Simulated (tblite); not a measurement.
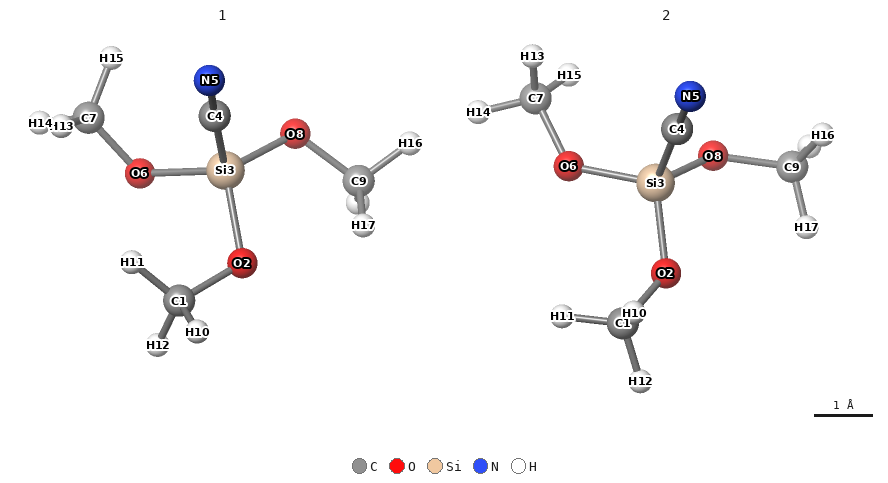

Two geometries of C$_{4}$H$_{9}$NO$_{3}$Si, drawn at one scale. One is the start of a relaxation, the other its converged end. Style: ball-and-stick. Shown at a tilt.

All numbers below come from GFN2-xTB geometry optimisation, gas phase in tblite. 

Which one is relaxed?

Structure 2 is the relaxed one. An H atom moves most after the best rigid fit: 1.41 Å. Largest moves by element: H 1.41 Å, N 0.72 Å, O 0.60 Å, C 0.45 Å, Si 0.35 Å. Near-neighbour distances that change, for instance: O–Si 1.718 → 1.613 Å, C–Si 1.809 → 1.886 Å, C–H 1.135 → 1.092 Å, C–N 1.181 → 1.145 Å. Bond angles that change, for instance: Si–O–C 113.5° → 129.6°, Si–O–C 116.1° → 129.7°, O–C–H 112.8° → 107.5°. Groups turn about C–O by about 65°, C–O by about 65°, O–Si by about 50°. Over 155 geometry steps the energy falls by 111.4 kJ/mol. The run took 1.2 s on 1 thread of Intel(R) Xeon(R) Platinum 8488C, on a shared host.
